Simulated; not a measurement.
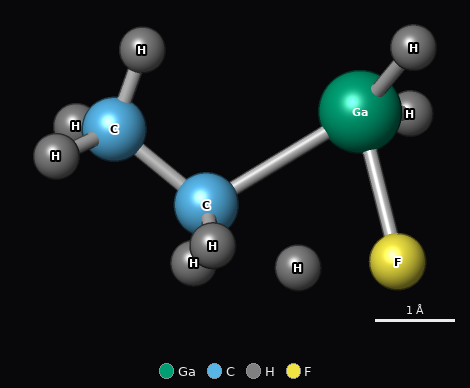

The starting structure (ball-and-stick view, seen on its broad side). Sticks mark near contacts. Bond lengths as drawn: C–C 1.52 Å, C–Ga 2.33 Å, C–H 1.11 Å, F–Ga 2.00 Å and Ga–H 1.57 Å.

## Run report: C2H8FGa, geometry relaxation (part 1 of 2)

System: C2H8FGa.
Method: RKS PBE-D4/def2-SVP.

The input holds or restrains some coordinates. It belongs to a series of runs on one base structure; here: pulled along the bonds that form and break, towards end B.

The program's output:
```
The last accepted step is kept in [file] (removed where the run ends without a failure and the disk answers)
Engine: dft, aarch64-unknown-linux-gnu
Functional definition: PBE
  parameter kappa = 0.804
  parameter beta = 0.06672455060314922
  exchange = pbe_x(kappa = kappa, mu = beta*pi^2/3)
  correlation = pbe_c(beta = beta)
1283 factors; their error is unknown
mean field evaluation 1: about -57262.4240 eV, gradient 7.0e1 eV
mean field evaluation 2: about -57235.4609 eV, gradient 1.2e2 eV
mean field evaluation 4: about -57273.1373 eV, gradient 7.5e0 eV
mean field evaluation 8: about -57273.2948 eV, gradient 2.9e-1 eV
mean field evaluation 16: about -57273.2416 eV, gradient 6.2e-4 eV
mean field -57273.24162984 eV, -2104.7528086990 hartree, gradient 6.5e-5 eV, S^2 0.000000; 0 other end points of the search recorded, 0 dependent functions left out
the calculation of the forces begins
reference -57273.24167150 eV, -2104.7528102302 hartree; 30, 30 occupied and 84, 84 virtual orbitals, 1283 factors
relax step   1: F+E_penalty+E_count = -57273.44720345 eV  Δ(F+E_penalty+E_count) = +0.000e0 eV  max|allowed force component| = 2.969e0 eV/Å  E_restraint = 24.31230517 eV  max|allowed force component, restraints' pulls added| = 2.329e1 eV/Å  Δτ_max = 0.0000 Å  (29 SCF iters, accepted)
  distance Ga 0 - F 10 = 2.0000 Å
  distance H 11 - C 1 = 1.4237 Å
  distance Ga 0 - C 1 = 2.3300 Å
  distance H 11 - F 10 = 1.2774 Å
these checks for a lower state are left out or cut short: starts, cluster_reference, orbital_swaps, neighbouring_geometries, increment
1283 factors; their error is unknown
mean field -57272.65376605 eV, -2104.7312051032 hartree, gradient 1.6e-5 eV, S^2 0.000000; 0 other end points of the search recorded, 0 dependent functions left out
[... from here on the field's lines of each further geometry are left out, up to the last ...]
relax step   2: F+E_penalty+E_count = -57272.85402497 eV  Δ(F+E_penalty+E_count) = +5.932e-1 eV  max|allowed force component| = 2.645e0 eV/Å  E_restraint = 10.19077797 eV  max|allowed force component, restraints' pulls added| = 1.674e1 eV/Å  Δτ_max = 0.1948 Å  (35 SCF iters, accepted)
relax step   3: F+E_penalty+E_count = -57273.07129414 eV  Δ(F+E_penalty+E_count) = -2.173e-1 eV  max|allowed force component| = 3.482e0 eV/Å  E_restraint = 1.83847515 eV  max|allowed force component, restraints' pulls added| = 6.637e0 eV/Å  Δτ_max = 0.1946 Å  (33 SCF iters, accepted)
relax step   4: F+E_penalty+E_count = -57274.53831251 eV  Δ(F+E_penalty+E_count) = -1.467e0 eV  max|allowed force component| = 2.381e0 eV/Å  E_restraint = 0.05908470 eV  max|allowed force component, restraints' pulls added| = 2.162e0 eV/Å  Δτ_max = 0.1945 Å  (34 SCF iters, accepted)
relax step   5: F+E_penalty+E_count = -57275.40159433 eV  Δ(F+E_penalty+E_count) = -8.633e-1 eV  max|allowed force component| = 1.455e0 eV/Å  E_restraint = 0.03163418 eV  max|allowed force component, restraints' pulls added| = 1.547e0 eV/Å  Δτ_max = 0.1950 Å  (29 SCF iters, accepted)
relax step   6: F+E_penalty+E_count = -57275.64017156 eV  Δ(F+E_penalty+E_count) = -2.386e-1 eV  max|allowed force component| = 1.374e0 eV/Å  E_restraint = 0.04157828 eV  max|allowed force component, restraints' pulls added| = 1.374e0 eV/Å  Δτ_max = 0.1928 Å  (28 SCF iters, accepted)
relax step   7: F+E_penalty+E_count = -57275.75801629 eV  Δ(F+E_penalty+E_count) = -1.178e-1 eV  max|allowed force component| = 1.156e0 eV/Å  E_restraint = 0.03526600 eV  max|allowed force component, restraints' pulls added| = 5.962e-1 eV/Å  Δτ_max = 0.2000 Å  (27 SCF iters, accepted)
relax step   8: F+E_penalty+E_count = -57275.80971218 eV  Δ(F+E_penalty+E_count) = -5.170e-2 eV  max|allowed force component| = 1.233e0 eV/Å  E_restraint = 0.03020124 eV  max|allowed force component, restraints' pulls added| = 2.289e-1 eV/Å  Δτ_max = 0.2000 Å  (27 SCF iters, accepted)
relax step   9: F+E_penalty+E_count = -57275.83437072 eV  Δ(F+E_penalty+E_count) = -2.466e-2 eV  max|allowed force component| = 1.237e0 eV/Å  E_restraint = 0.03092827 eV  max|allowed force component, restraints' pulls added| = 3.405e-1 eV/Å  Δτ_max = 0.1952 Å  (28 SCF iters, accepted)
relax step  10: F+E_penalty+E_count = -57275.85711848 eV  Δ(F+E_penalty+E_count) = -2.275e-2 eV  max|allowed force component| = 1.218e0 eV/Å  E_restraint = 0.03158277 eV  max|allowed force component, restraints' pulls added| = 3.203e-1 eV/Å  Δτ_max = 0.1660 Å  (29 SCF iters, accepted)
relax step  11: F+E_penalty+E_count = -57275.86987262 eV  Δ(F+E_penalty+E_count) = -1.275e-2 eV  max|allowed force component| = 1.224e0 eV/Å  E_restraint = 0.03006199 eV  max|allowed force component, restraints' pulls added| = 1.916e-1 eV/Å  Δτ_max = 0.1271 Å  (28 SCF iters, accepted)
the calculation of the forces begins
reference -57275.67538600 eV, -2104.8422475884 hartree; 30, 30 occupied and 84, 84 virtual orbitals, 1283 factors
relax step  12: F+E_penalty+E_count = -57275.87571005 eV  Δ(F+E_penalty+E_count) = -5.837e-3 eV  max|allowed force component| = 1.305e0 eV/Å  E_restraint = 0.02417130 eV  max|allowed force component, restraints' pulls added| = 8.632e-2 eV/Å  Δτ_max = 0.2000 Å  (27 SCF iters, accepted)
```

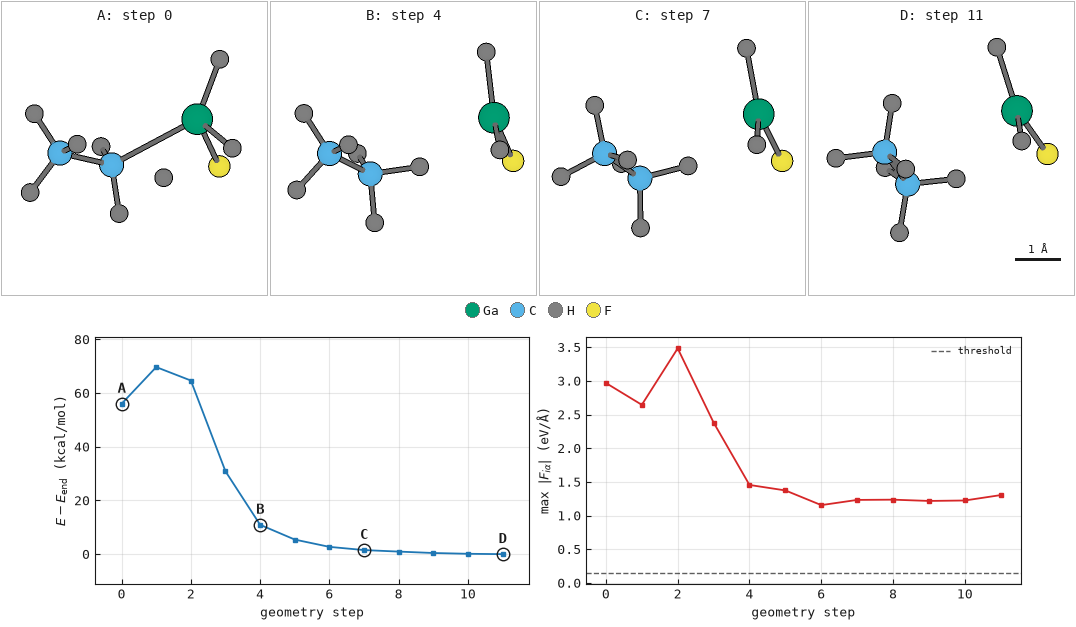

Frames of the restrained relaxation (ball-and-stick view, seen at an oblique angle) above the curves, on which the letters mark them (the first geometry is step 0 here and step 1 in the log).

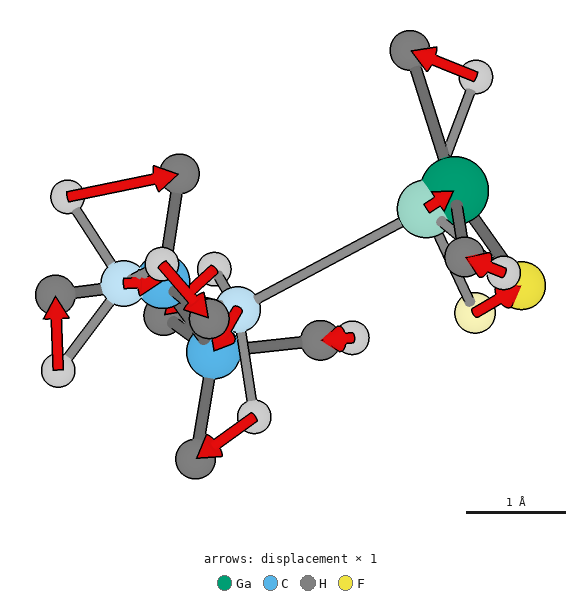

Start (faint) and end (solid) with the displacements as red arrows, at true length (ball-and-stick view, seen at an oblique angle). The two geometries are laid on each other by the best rigid fit. The atom that moves furthest after the best rigid fit is H8 (1.19 Å). Largest moves by element: H 1.19 Å, F 0.64 Å, C 0.63 Å, Ga 0.34 Å. Distances before and after: Ga1–C2 2.330 → 3.183 Å, C2–H12 1.424 → 1.112 Å, Ga1–F11 2.000 → 1.740 Å, C2–C5 1.520 → 1.531 Å. New bonds form: C2–H12 (1.42 → 1.11 Å). Among the angles that change: H10–Ga1–F11 92.7° → 113.7°, H9–Ga1–H10 120.0° → 132.7°, H9–Ga1–F11 105.6° → 113.2°. After 11 geometry steps the energy has fallen by 56.0 kcal/mol. Largest force component: 3 eV/Å at the start, 1.3 eV/Å at the end. (Atoms are counted from 1 in the order of the input.)

```
  distance Ga 0 - F 10 = 1.7397 Å
  distance H 11 - C 1 = 1.1120 Å
  distance Ga 0 - C 1 = 3.1834 Å
  distance H 11 - F 10 = 2.1248 Å
1283 factors; their error is unknown
mean field -57275.67534301 eV, -2104.8422460086 hartree, gradient 1.4e-5 eV, S^2 0.000000; 1 other end points of the search recorded, 0 dependent functions left out
the calculation of the forces begins
reference -57275.67538600 eV, -2104.8422475884 hartree; 30, 30 occupied and 84, 84 virtual orbitals, 1283 factors
Total energy: -57275.87575304 eV, -2104.8496109413 hartree
Atom 0 at    -0.110233    -0.073437    -0.312301 Å, force     0.088439     1.263994    -0.363805 eV/Å
Atom 1 at     0.031225    -0.334069     2.857245 Å, force     0.038468     0.016622     0.171029 eV/Å
Atom 2 at    -0.908914    -0.452773     3.432222 Å, force    -0.010610     0.003186     0.019053 eV/Å
Atom 3 at     0.853341    -0.758324     3.469786 Å, force    -0.024492     0.004010    -0.002064 eV/Å
Atom 4 at     0.295969     1.136866     2.526599 Å, force     0.067058     0.019794     0.005349 eV/Å
Atom 5 at     0.366591     1.756712     3.445757 Å, force    -0.019957    -0.042632    -0.046204 eV/Å
Atom 6 at     1.251362     1.283146     1.976684 Å, force    -0.044402    -0.025242     0.022116 eV/Å
Atom 7 at    -0.519951     1.583024     1.917695 Å, force    -0.022065     0.028190    -0.011499 eV/Å
Atom 8 at     1.349091     0.436571    -0.597789 Å, force    -0.024334     0.002623     0.005403 eV/Å
Atom 9 at    -1.517964     0.617095    -0.409117 Å, force     0.000722     0.000982     0.015965 eV/Å
Atom 10 at    -0.189862    -1.783141    -0.000866 Å, force    -0.078306    -1.304626     0.097457 eV/Å
Atom 11 at    -0.061853    -0.995969     1.968584 Å, force     0.029479     0.033100     0.087201 eV/Å
Dipole moment:     0.030645     0.388534     0.086128 e Å
```

Trajectory as extended XYZ (Å, eV, eV/Å), 12 frames, from step=1 to step=12:
```
12
Properties=species:S:1:pos:R:3:forces:R:3 step=1 energy=-57273.44720
Ga    0.0000    0.0000    0.0000   -0.3435  -1.0102   0.8989
C     0.0000    0.0000    2.3300   -0.6206  -0.4888  -1.3850
H    -0.9996   -0.3092    2.7005   -0.1015  -0.0381   0.3850
H     0.7676   -0.7111    2.7005    0.3132  -0.1156   0.4280
C     0.3177    1.3971    2.8374    0.2621   0.2781  -0.0010
H     0.9159    1.3257    3.7696   -0.0783   0.3394   0.0011
H     0.8975    1.9479    2.0676    0.0567   0.2731   0.3798
H    -0.6280    1.9396    3.0459    0.2231   0.1083  -0.0426
H     1.3596    0.0000   -0.7850    0.3132   0.3328   0.2622
H    -1.3596    0.0000   -0.7850   -0.2623   0.6182   0.0953
F    -0.2561   -1.8806    0.6306    0.1650  -0.2426   1.9468
H    -0.1762   -1.2937    1.7624    0.0730  -0.0547  -2.9686
12
Properties=species:S:1:pos:R:3:forces:R:3 step=2 energy=-57272.85403
Ga   -0.0123   -0.0911   -0.1718   -0.1812  -1.7665   1.4431
C    -0.0084   -0.0340    2.4741   -0.5908  -1.1619  -2.1843
H    -1.0206   -0.3199    2.7238   -0.8054  -0.2184   1.5284
H     0.7846   -0.7293    2.7240    0.8354  -0.5458   1.7157
C     0.3204    1.4013    2.8476    0.1879   0.0490  -0.4435
H     0.9170    1.3357    3.7740    0.0264   0.4907   0.1379
H     0.8980    1.9479    2.0717    0.0374   0.1303   0.2317
H    -0.6253    1.9428    3.0464    0.1776   0.1074  -0.0090
H     1.3767    0.0035   -0.7922    0.8155   0.4491   0.0372
H    -1.3799    0.0082   -0.7970   -1.0281   0.8012  -0.2898
F    -0.2527   -1.8792    0.4932    0.2384  -0.2323   0.4773
H    -0.1587   -1.1703    1.8807    0.2869   1.8972  -2.6447
12
Properties=species:S:1:pos:R:3:forces:R:3 step=3 energy=-57273.07129
Ga   -0.0232   -0.2140   -0.3142    0.0731  -1.1940   0.6136
C    -0.0179   -0.0664    2.6070   -0.0747  -0.5838  -1.3937
H    -1.0444   -0.3268    2.7766   -1.1236  -0.2555   2.2888
H     0.8050   -0.7441    2.7832    0.9511  -0.5932   2.6140
C     0.3229    1.4005    2.8406   -0.0384  -0.3164  -0.3291
H     0.9171    1.3484    3.7735   -0.0022   0.6099  -0.0094
H     0.8996    1.9488    2.0708    0.0779  -0.0075  -0.0832
H    -0.6211    1.9436    3.0448    0.1837   0.1194  -0.0372
H     1.3994    0.0164   -0.7914    0.7957   0.4667   0.0519
H    -1.4108    0.0305   -0.8058   -1.1857   0.9126  -0.3041
F    -0.2474   -1.9027    0.3000    0.2309  -0.6813   0.0707
H    -0.1405   -1.0185    1.9894    0.1121   1.5230  -3.4824
12
Properties=species:S:1:pos:R:3:forces:R:3 step=4 energy=-57274.53831
Ga   -0.0334   -0.3527   -0.4502    0.0743   0.7919  -0.3284
C    -0.0222   -0.0865    2.6838    0.0636  -1.6123  -0.9342
H    -1.0674   -0.3377    2.9435    0.1920   0.0128   1.6369
H     0.8170   -0.7629    2.9688   -0.3079   0.1968   1.7705
C     0.3232    1.3926    2.8333   -0.1790  -0.3281   0.0826
H     0.9182    1.3868    3.7686    0.0223   0.5653  -0.0471
H     0.9001    1.9367    2.0573    0.0053  -0.2741  -0.1524
H    -0.6116    1.9487    3.0395    0.1121   0.1878  -0.0937
H     1.4354    0.0478   -0.7785    0.1335   0.1813   0.0960
H    -1.4657    0.0943   -0.8127   -0.2951   0.5204  -0.0761
F    -0.2281   -1.9811    0.1289    0.0585  -1.6810   0.4273
H    -0.1267   -0.8703    1.8922    0.1205   1.4394  -2.3813
```

Cost: the PBE-D4/def2-SVP relaxation behind this (12 atoms in its input) took 25 s on 4 threads of Arm Neoverse N1, with a peak memory of 0.16 GiB. The command was `dft run input.yaml --threads 4 --pin off --max-ram 5120MiB --backend cpu --events-out ev --progress --plain --runs-dir out`. The host was shared with other jobs. The program was a development build.
